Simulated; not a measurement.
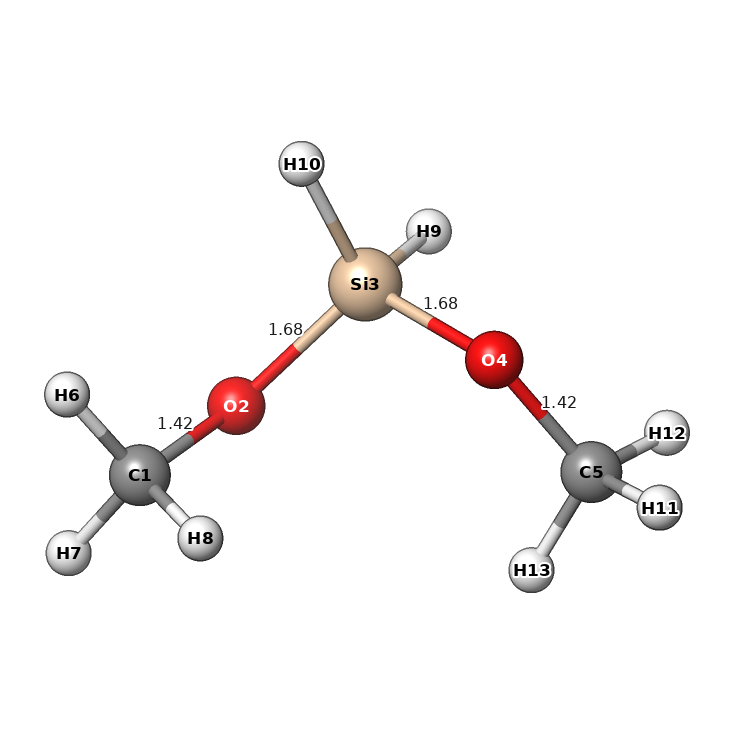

The numbers beside the sticks are distances in Å. Sticks don't show bond order. The computed structure is the end point of a PBE-D4/def2-SVP optimisation. No frequency run is at hand to confirm it as a minimum.

> Assign a bond order to each marked bond.

C1–O2 single; O2–Si3 single; Si3–O4 single; O4–C5 single.

> Give the structure as SMILES.

CO[SiH2]OC

The run behind this (13 atoms in its input) took 11 s of wall time on 4 threads of Intel Xeon Platinum 8259CL. The host was shared with other jobs. The program was a development build.
